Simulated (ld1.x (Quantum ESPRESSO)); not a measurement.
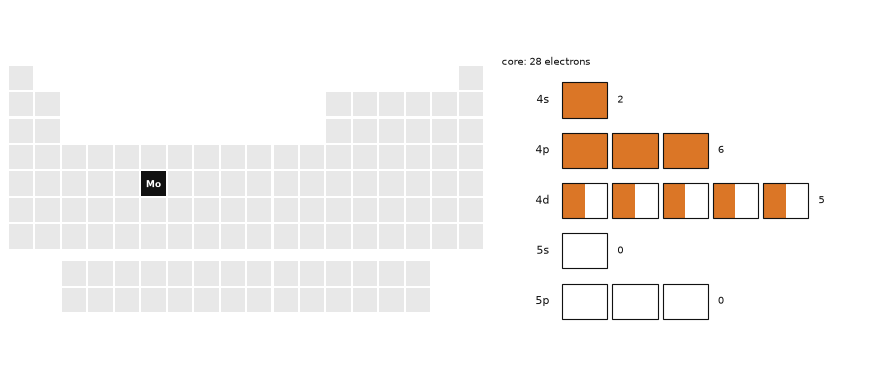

Left, the place of molybdenum in the periodic table; right, the valence shells of the reference configuration: a box for each of the 2l + 1 orbitals, shaded by the share of the shell that is filled, with the electron count at the right.

## Pseudopotential generation for Mo (part 1 of 2)

System: molybdenum (Mo, Z = 42), core [Ar] 3d10, reference valence 4s2 4p6 4d5 5s0 5p0 (an ion of charge +1), valence charge 14.
Method: PAW potential, PBE, scalar-relativistic, made with ld1.x (Quantum ESPRESSO) 7.5.

## Summary

- outcome: generated, but the overlap operator is not positive, so unusable
- configuration tests: 1 of 7 tests not solved
- lowest eigenvalue of the overlap operator S in a Bessel basis (separate test): -0.12 (p channel); it is negative, so in a basis up to 400 Ry S is not positive definite
- largest excitation error among the tests solved: +15 meV (all-electron minus pseudo) for 4s2 4p6 4d3 5s0 5p0
- range over which the phases arctan(r u′/u) at the test radius agree within 0.05 rad (a looser test near the poles than one of phase shifts): s: over the whole range computed; p: over the whole range computed; d: up to about 2.8 Ry
- hardware: 1 CPU thread, shared host
- wall time: 2.7 s

## Remarks

The p channel couldn't be tested for ghost states or cutoffs, since the overlap operator isn't positive definite there.

## Input
```
 &input
   title='Mo', zed=42., rel=1, dft='PBE', iswitch=3,
   config='[Kr] 4d5 5s0 5p0',
   nld=3, rlderiv=2.45, eminld=-7.0, emaxld=5.0, deld=0.02
 /
 &inputp
   pseudotype=3, lpaw=.true., tm=.true., lloc=-1, rcloc=1.60,
   nlcc=.true., new_core_ps=.true.,
   which_augfun='BESSEL', rmatch_augfun=1.80,
   file_pseudopw='Mo.UPF', file_wfcaegen='ae.wfc', file_wfcncgen='nc.wfc', file_beta='beta', file_chi='chi', file_wfcusgen='us.wfc'
 /
6
4S  1  0   2.00   0.00  1.70  2.25  0.0
5S  2  0   0.00   0.00  1.70  2.25  0.0
4P  2  1   6.00   0.00  1.65  1.95  0.0
5P  3  1   0.00   0.00  1.65  1.95  0.0
4D  3  2   5.00   0.00  1.55  2.10  0.0
4D  3  2   0.00  -0.20  1.55  2.10  0.0
 &test
   configts(1)='4s2 4p6 4d5 5s0 5p0'
 /
```

## Input of the test run
```
 &input
   title='Mo', zed=42., rel=1, dft='PBE', iswitch=2,
   config='[Kr] 4d5 5s0 5p0'
 /
 &test
   file_pseudo='Mo.UPF', nconf=8,
   configts(1)='4s2 4p6 4d5 5s0 5p0',
   configts(2)='4s2 4p6 4d5 5s1 5p0',
   configts(3)='4s2 4p6 4d4 5s0 5p0',
   configts(4)='4s2 4p6 4d3 5s0 5p0',
   configts(5)='4s2 4p6 4d5 5s0.5 5p0',
   configts(6)='4s2 4p6 4d6 5s0 5p0',
   configts(7)='4s2 4p6 4d5 5s0 5p1',
   configts(8)='4s2 4p6 4d2 5s0 5p0'
 /
```

Launched with:
```bash
ld1.x < Mo.in > Mo.out
```

## Log
```
     Program LD1 v.7.5
     --------------------------- All-electron run ----------------------------

     Mo
     scalar relativistic calculation

     atomic number is 42.00
     dft =PBE   lsd =0 sic =0 latt =0  beta=0.20 tr2=1.0E-14
     Exchange-correlation= PBE
                           (   1   4   3   4   0   0   0)
     mesh =1229 r(mesh) = 100.71859 a.u. xmin = -7.00 dx = 0.01250
     1 Ry =  13.60569312 eV, c = 137.03599908

     n l     nl                  e(Ry)          e(Ha)          e(eV)
     1 0     1S 1( 2.00)     -1457.4386      -728.7193    -19829.4622
     2 0     2S 1( 2.00)      -206.2591      -103.1296     -2806.2980
     2 1     2P 1( 6.00)      -184.4406       -92.2203     -2509.4421
     3 0     3S 1( 2.00)       -35.5165       -17.7583      -483.2266
     3 1     3P 1( 6.00)       -28.3659       -14.1829      -385.9374
     4 0     4S 1( 2.00)        -5.2268        -2.6134       -71.1139
     4 1     4P 1( 6.00)        -3.3287        -1.6643       -45.2888
     3 2     3D 1(10.00)       -16.7330        -8.3665      -227.6640
     4 2     4D 1( 5.00)        -0.7654        -0.3827       -10.4139
     5 0     5S 1( 0.00)        -0.7224        -0.3612        -9.8285
     5 1     5P 1( 0.00)        -0.4342        -0.2171        -5.9078

     final scf error:  7.6E-15 reached in  26 iterations

     Etot =   -8096.737397 Ry,   -4048.368698 Ha, -110161.724320 eV

     Ekin =    8348.452499 Ry,    4174.226250 Ha,  113586.482755 eV
     Encl =  -19493.232400 Ry,   -9746.616200 Ha, -265218.938004 eV
     Eh   =    3294.698294 Ry,    1647.349147 Ha,   44826.653923 eV
     Exc  =    -246.655791 Ry,    -123.327895 Ha,   -3355.922994 eV

     normalization and overlap integrals

     s(1S/1S) =  1.000000  <r> =   0.0352  <r2> =    0.0017  r(max) =   0.0229
     s(2S/2S) =  1.000000  <r> =   0.1537  <r2> =    0.0279  r(max) =   0.1303
     s(2P/2P) =  1.000000  <r> =   0.1339  <r2> =    0.0219  r(max) =   0.1041
     s(3S/3S) =  1.000000  <r> =   0.4289  <r2> =    0.2107  r(max) =   0.3819
     s(3P/3P) =  1.000000  <r> =   0.4306  <r2> =    0.2158  r(max) =   0.3771
     s(4S/4S) =  1.000000  <r> =   1.1086  <r2> =    1.3939  r(max) =   0.9874
     s(4P/4P) =  1.000000  <r> =   1.2388  <r2> =    1.7618  r(max) =   1.0777
     s(3D/3D) =  1.000000  <r> =   0.4153  <r2> =    0.2074  r(max) =   0.3246
     s(4D/4D) =  1.000000  <r> =   1.8922  <r2> =    4.3976  r(max) =   1.3838
     s(5S/5S) =  1.000000  <r> =   3.2673  <r2> =   12.1075  r(max) =   2.7866
     s(5P/5P) =  1.000000  <r> =   4.1847  <r2> =   19.9276  r(max) =   3.5336

     ------------------------ End of All-electron run ------------------------

     --------------------- Generating PAW atomic setup --------------------

      Generating local potential from pseudized AE potential:
      Matching radius rcloc =   1.6000

      Local pseudo, rcloc= 1.588 Estimated cut-off energy=     9.73 Ry

      Computing core charge for nlcc:

       r > 0.72 : true rho core
      Core charge pseudized with two Bessel functions
      Integrated core pseudo-charge :  15.70
      Wfc-us  4S rcutus= 2.253  Estimated cut-off energy=    11.42 Ry
      Wfc-us  5S rcutus= 2.253  Estimated cut-off energy=    23.42 Ry
      Wfc-us  4P rcutus= 1.939  Estimated cut-off energy=    22.57 Ry
      Wfc-us  5P rcutus= 1.939  Estimated cut-off energy=    41.74 Ry
      Wfc-us  4D rcutus= 2.090  Estimated cut-off energy=    26.33 Ry
      Wfc-us  4D rcutus= 2.090  Estimated cut-off energy=    29.26 Ry

     Required augmentation: BESSEL   radius:    1.800000
     Suggested rho cutoff for augmentation:  29.91 Ry

     Estimated PAW energy = -362.607872 Ryd

     The PAW screened D coefficients
     1.63448     5.32995     0.00000     0.00000     0.00000     0.00000
     5.32995     5.29904     0.00000     0.00000     0.00000     0.00000
     0.00000     0.00000     0.31491     0.94321     0.00000     0.00000
     0.00000     0.00000     0.94321     0.39931     0.00000     0.00000
     0.00000     0.00000     0.00000     0.00000    -0.18578    -0.10648
     0.00000     0.00000     0.00000     0.00000    -0.10648    -0.05547

     The PAW descreened D coefficients (US)
     3.62043     0.95840     0.00000     0.00000     0.00000     0.00000
     0.95840    -0.08560     0.00000     0.00000     0.00000     0.00000
     0.00000     0.00000     1.60715    -0.20170     0.00000     0.00000
     0.00000     0.00000    -0.20170    -0.58817     0.00000     0.00000
     0.00000     0.00000     0.00000     0.00000     1.24667     0.91718
     0.00000     0.00000     0.00000     0.00000     0.91718     0.67263

     ------------------- End of pseudopotential generation -------------------

     --------------------------- All-electron run ----------------------------

     Mo
     scalar relativistic calculation

     atomic number is 42.00
     dft = SLA  PW   PBX  PBC   lsd =0 sic =0 latt =0  beta=0.20 tr2=1.0E-14
     Exchange-correlation=  SLA  PW   PBX  PBC
                           (   1   4   3   4   0   0   0)
     mesh =1229 r(mesh) = 100.71859 a.u. xmin = -7.00 dx = 0.01250
     1 Ry =  13.60569312 eV, c = 137.03599908

     n l     nl                  e(Ry)          e(Ha)          e(eV)
     1 0     1S 1( 2.00)     -1457.4386      -728.7193    -19829.4622
     2 0     2S 1( 2.00)      -206.2591      -103.1296     -2806.2980
     2 1     2P 1( 6.00)      -184.4406       -92.2203     -2509.4421
     3 0     3S 1( 2.00)       -35.5165       -17.7583      -483.2266
     3 1     3P 1( 6.00)       -28.3659       -14.1829      -385.9374
     4 0     4S 1( 2.00)        -5.2268        -2.6134       -71.1139
     4 1     4P 1( 6.00)        -3.3287        -1.6643       -45.2888
     3 2     3D 1(10.00)       -16.7330        -8.3665      -227.6640
     4 2     4D 1( 5.00)        -0.7654        -0.3827       -10.4139
     5 0     5S 1( 0.00)        -0.7224        -0.3612        -9.8285
     5 1     5P 1( 0.00)        -0.4342        -0.2171        -5.9078

     final scf error:  7.6E-15 reached in  26 iterations

     Etot =   -8096.737397 Ry,   -4048.368698 Ha, -110161.724320 eV

     Ekin =    8348.452499 Ry,    4174.226250 Ha,  113586.482755 eV
     Encl =  -19493.232400 Ry,   -9746.616200 Ha, -265218.938004 eV
     Eh   =    3294.698294 Ry,    1647.349147 Ha,   44826.653923 eV
     Exc  =    -246.655791 Ry,    -123.327895 Ha,   -3355.922994 eV

     normalization and overlap integrals

     s(1S/1S) =  1.000000  <r> =   0.0352  <r2> =    0.0017  r(max) =   0.0229
     s(2S/2S) =  1.000000  <r> =   0.1537  <r2> =    0.0279  r(max) =   0.1303
     s(2P/2P) =  1.000000  <r> =   0.1339  <r2> =    0.0219  r(max) =   0.1041
     s(3S/3S) =  1.000000  <r> =   0.4289  <r2> =    0.2107  r(max) =   0.3819
     s(3P/3P) =  1.000000  <r> =   0.4306  <r2> =    0.2158  r(max) =   0.3771
     s(4S/4S) =  1.000000  <r> =   1.1086  <r2> =    1.3939  r(max) =   0.9874
     s(4P/4P) =  1.000000  <r> =   1.2388  <r2> =    1.7618  r(max) =   1.0777
     s(3D/3D) =  1.000000  <r> =   0.4153  <r2> =    0.2074  r(max) =   0.3246
     s(4D/4D) =  1.000000  <r> =   1.8922  <r2> =    4.3976  r(max) =   1.3838
     s(5S/5S) =  1.000000  <r> =   3.2673  <r2> =   12.1075  r(max) =   2.7866
     s(5P/5P) =  1.000000  <r> =   4.1847  <r2> =   19.9276  r(max) =   3.5336

     ------------------------ End of All-electron run ------------------------

     Computing logarithmic derivative in   2.44391
     Computing logarithmic derivative in   2.44391
     Computing the partial wave expansion
     R is outside the sphere for l=    0 j= 0.00
     R is outside the sphere for l=    0 j= 0.00
     R is outside the sphere for l=    1 j= 0.00
     R is outside the sphere for l=    1 j= 0.00
     R is outside the sphere for l=    2 j= 0.00
     R is outside the sphere for l=    2 j= 0.00

     ---------------------- Testing the pseudopotential ----------------------

     Mo
     scalar relativistic calculation

     atomic number is 42.00   valence charge is 14.00
     dft = SLA  PW   PBX  PBC   lsd =0 sic =0 latt =0  beta=0.20 tr2=1.0E-14
     mesh =1229 r(mesh) = 100.71859 xmin = -7.00 dx = 0.01250

     n l     nl             e AE (Ry)        e PS (Ry)    De AE-PS (Ry)
     1 0     4S   1( 2.00)       -5.22677       -5.22677        0.00000
     2 1     4P   1( 6.00)       -3.32867       -3.32867        0.00000
     3 2     4D   1( 5.00)       -0.76541       -0.76541        0.00000
     2 0     5S   1( 0.00)       -0.72238       -0.72238        0.00000
     3 1     5P   1( 0.00)       -0.43422       -0.43422       -0.00000

     eps = 6.8E-17  iter =  4

     Etot =   -8096.737397 Ry,   -4048.368698 Ha, -110161.724320 eV
     Etotps =  -362.607874 Ry,    -181.303937 Ha,   -4933.531462 eV

     Ekin =     191.380041 Ry,      95.690020 Ha,    2603.858103 eV
     Encl =    -413.404633 Ry,    -206.702316 Ha,   -5624.656570 eV
     Ehrt =     106.072507 Ry,      53.036254 Ha,    1443.189984 eV
     Ecxc =    -246.655790 Ry,    -123.327895 Ha,   -3355.922980 eV
     (Ecc =     -60.340966 Ry,     -30.170483 Ha,    -820.980665 eV)

     ---------------------- End of pseudopotential test ----------------------
```

## Output of the test run (extracts)
```
     ---------------------- Testing the pseudopotential ----------------------

     Mo
     scalar relativistic calculation

     atomic number is 42.00   valence charge is 14.00
     dft =SLA  PW   PBX  PBC   lsd =0 sic =0 latt =0  beta=0.20 tr2=1.0E-14
     mesh =1229 r(mesh) = 100.71859 xmin = -7.00 dx = 0.01250

     n l     nl             e AE (Ry)        e PS (Ry)    De AE-PS (Ry)
     1 0     4S   1( 2.00)       -5.22677       -5.22677        0.00000
     2 1     4P   1( 6.00)       -3.32867       -3.32867        0.00000
     3 2     4D   1( 5.00)       -0.76541       -0.76541        0.00000
     2 0     5S   1( 0.00)       -0.72238       -0.72238        0.00000
     3 1     5P   1( 0.00)       -0.43422       -0.43422       -0.00000

     eps = 6.8E-17  iter =  4

     Etot =   -8096.737397 Ry,   -4048.368698 Ha, -110161.724320 eV
     Etotps =  -362.607874 Ry,    -181.303937 Ha,   -4933.531462 eV

     Ekin =     191.380041 Ry,      95.690020 Ha,    2603.858103 eV
     Encl =    -413.404633 Ry,    -206.702316 Ha,   -5624.656570 eV
     Ehrt =     106.072507 Ry,      53.036254 Ha,    1443.189984 eV
     Ecxc =    -246.655790 Ry,    -123.327895 Ha,   -3355.922980 eV
     (Ecc =     -60.340966 Ry,     -30.170483 Ha,    -820.980665 eV)

     ---------------------- End of pseudopotential test ----------------------

     ---------------------- Testing the pseudopotential ----------------------

     Mo
     scalar relativistic calculation

     atomic number is 42.00   valence charge is 14.00
     dft =SLA  PW   PBX  PBC   lsd =0 sic =0 latt =0  beta=0.20 tr2=1.0E-14
     mesh =1229 r(mesh) = 100.71859 xmin = -7.00 dx = 0.01250

     n l     nl             e AE (Ry)        e PS (Ry)    De AE-PS (Ry)
     1 0     4S   1( 2.00)       -4.72938       -4.72719       -0.00219
     2 1     4P   1( 6.00)       -2.82861       -2.82644       -0.00217
     3 2     4D   1( 5.00)       -0.27582       -0.27508       -0.00075
     2 0     5S   1( 1.00)       -0.30034       -0.30130        0.00096
     3 1     5P   1( 0.00)       -0.07669       -0.07661       -0.00008

     eps = 6.8E-15  iter = 19

     Etot =   -8097.243804 Ry,   -4048.621902 Ha, -110168.614337 eV
     Etotps =  -363.114932 Ry,    -181.557466 Ha,   -4940.430331 eV
     dEtot_ae =      -0.506407 Ry
     dEtot_ps =      -0.507058 Ry,   Delta E=       0.000651 Ry

     Ekin =     192.392815 Ry,      96.196407 Ha,    2617.637594 eV
     Encl =    -421.391569 Ry,    -210.695785 Ha,   -5733.324376 eV
     Ehrt =     112.818988 Ry,      56.409494 Ha,    1534.980524 eV
     Ecxc =    -246.935165 Ry,    -123.467582 Ha,   -3359.724073 eV
     (Ecc =     -60.340966 Ry,     -30.170483 Ha,    -820.980665 eV)

     ---------------------- End of pseudopotential test ----------------------

     ---------------------- Testing the pseudopotential ----------------------

     Mo
     scalar relativistic calculation

     atomic number is 42.00   valence charge is 14.00
     dft =SLA  PW   PBX  PBC   lsd =0 sic =0 latt =0  beta=0.20 tr2=1.0E-14
     mesh =1229 r(mesh) = 100.71859 xmin = -7.00 dx = 0.01250

     n l     nl             e AE (Ry)        e PS (Ry)    De AE-PS (Ry)
     1 0     4S   1( 2.00)       -6.08228       -6.08090       -0.00138
     2 1     4P   1( 6.00)       -4.17108       -4.16996       -0.00112
     3 2     4D   1( 4.00)       -1.53074       -1.53035       -0.00039
     2 0     5S   1( 0.00)       -1.30116       -1.30179        0.00062
     3 1     5P   1( 0.00)       -0.93263       -0.93281        0.00018

     eps = 9.1E-16  iter = 17

     Etot =   -8095.600994 Ry,   -4047.800497 Ha, -110146.262764 eV
     Etotps =  -361.471607 Ry,    -180.735804 Ha,   -4918.071761 eV
     dEtot_ae =       1.136403 Ry
     dEtot_ps =       1.136267 Ry,   Delta E=       0.000136 Ry

     Ekin =     190.568519 Ry,      95.284259 Ha,    2592.816782 eV
     Encl =    -401.747713 Ry,    -200.873857 Ha,   -5466.056098 eV
     Ehrt =      95.662853 Ry,      47.831427 Ha,    1301.559426 eV
     Ecxc =    -245.955266 Ry,    -122.977633 Ha,   -3346.391870 eV
     (Ecc =     -60.340966 Ry,     -30.170483 Ha,    -820.980665 eV)

     ---------------------- End of pseudopotential test ----------------------

     ---------------------- Testing the pseudopotential ----------------------

     Mo
     scalar relativistic calculation

     atomic number is 42.00   valence charge is 14.00
     dft =SLA  PW   PBX  PBC   lsd =0 sic =0 latt =0  beta=0.20 tr2=1.0E-14
     mesh =1229 r(mesh) = 100.71859 xmin = -7.00 dx = 0.01250

     n l     nl             e AE (Ry)        e PS (Ry)    De AE-PS (Ry)
     1 0     4S   1( 2.00)       -7.07800       -7.07323       -0.00477
     2 1     4P   1( 6.00)       -5.14642       -5.14243       -0.00399
     3 2     4D   1( 3.00)       -2.41857       -2.41663       -0.00194
     2 0     5S   1( 0.00)       -1.96231       -1.96446        0.00214
     3 1     5P   1( 0.00)       -1.51918       -1.51983        0.00065

     eps = 2.5E-15  iter = 14

     Etot =   -8093.635334 Ry,   -4046.817667 Ha, -110119.518600 eV
     Etotps =  -359.506910 Ry,    -179.753455 Ha,   -4891.340691 eV
     dEtot_ae =       3.102063 Ry
     dEtot_ps =       3.100964 Ry,   Delta E=       0.001099 Ry

     Ekin =     189.011811 Ry,      94.505906 Ha,    2571.636699 eV
     Encl =    -387.912488 Ry,    -193.956244 Ha,   -5277.818271 eV
     Ehrt =      84.475784 Ry,      42.237892 Ha,    1149.351590 eV
     Ecxc =    -245.082017 Ry,    -122.541008 Ha,   -3334.510708 eV
     (Ecc =     -60.340966 Ry,     -30.170483 Ha,    -820.980665 eV)

     ---------------------- End of pseudopotential test ----------------------

     ---------------------- Testing the pseudopotential ----------------------

     Mo
     scalar relativistic calculation

     atomic number is 42.00   valence charge is 14.00
     dft =SLA  PW   PBX  PBC   lsd =0 sic =0 latt =0  beta=0.20 tr2=1.0E-14
     mesh =1229 r(mesh) = 100.71859 xmin = -7.00 dx = 0.01250

     n l     nl             e AE (Ry)        e PS (Ry)    De AE-PS (Ry)
     1 0     4S   1( 2.00)       -4.96581       -4.96474       -0.00107
     2 1     4P   1( 6.00)       -3.06652       -3.06550       -0.00102
     3 2     4D   1( 5.00)       -0.51001       -0.50975       -0.00027
     2 0     5S   1( 0.50)       -0.50411       -0.50473        0.00063
     3 1     5P   1( 0.00)       -0.24675       -0.24679        0.00004

     eps = 2.1E-15  iter = 15

     Etot =   -8097.043394 Ry,   -4048.521697 Ha, -110165.887629 eV
     Etotps =  -362.914081 Ry,    -181.457040 Ha,   -4937.697613 eV
     dEtot_ae =      -0.305998 Ry
     dEtot_ps =      -0.306206 Ry,   Delta E=       0.000209 Ry

     Ekin =     191.968999 Ry,      95.984500 Ha,    2611.871295 eV
     Encl =    -417.628005 Ry,    -208.814002 Ha,   -5682.118469 eV
     Ehrt =     109.546107 Ry,      54.773054 Ha,    1490.450715 eV
     Ecxc =    -246.801183 Ry,    -123.400591 Ha,   -3357.901154 eV
     (Ecc =     -60.340966 Ry,     -30.170483 Ha,    -820.980665 eV)

     ---------------------- End of pseudopotential test ----------------------

     ---------------------- Testing the pseudopotential ----------------------

     Mo
     scalar relativistic calculation

     atomic number is 42.00   valence charge is 14.00
     dft =SLA  PW   PBX  PBC   lsd =0 sic =0 latt =0  beta=0.20 tr2=1.0E-14
     mesh =1229 r(mesh) = 100.71859 xmin = -7.00 dx = 0.01250

     n l     nl             e AE (Ry)        e PS (Ry)    De AE-PS (Ry)
     1 0     4S   1( 2.00)       -4.57216       -4.57240        0.00024
     2 1     4P   1( 6.00)       -2.67899       -2.67915        0.00016
     3 2     4D   1( 6.00)       -0.16965       -0.16964       -0.00000
     2 0     5S   1( 0.00)       -0.25380       -0.25376       -0.00005
     3 1     5P   1( 0.00)       -0.05553       -0.05552       -0.00001

     eps = 6.0E-15  iter = 13

     Etot =   -8097.187759 Ry,   -4048.593879 Ha, -110167.851807 eV
     Etotps =  -363.058211 Ry,    -181.529106 Ha,   -4939.658609 eV
     dEtot_ae =      -0.450362 Ry
     dEtot_ps =      -0.450337 Ry,   Delta E=      -0.000025 Ry

     Ekin =     191.648044 Ry,      95.824022 Ha,    2607.504473 eV
     Encl =    -422.267540 Ry,    -211.133770 Ha,   -5745.242570 eV
     Ehrt =     114.689025 Ry,      57.344513 Ha,    1560.423680 eV
     Ecxc =    -247.127740 Ry,    -123.563870 Ha,   -3362.344192 eV
     (Ecc =     -60.340966 Ry,     -30.170483 Ha,    -820.980665 eV)

     ---------------------- End of pseudopotential test ----------------------
```

(Continued in part 2.)
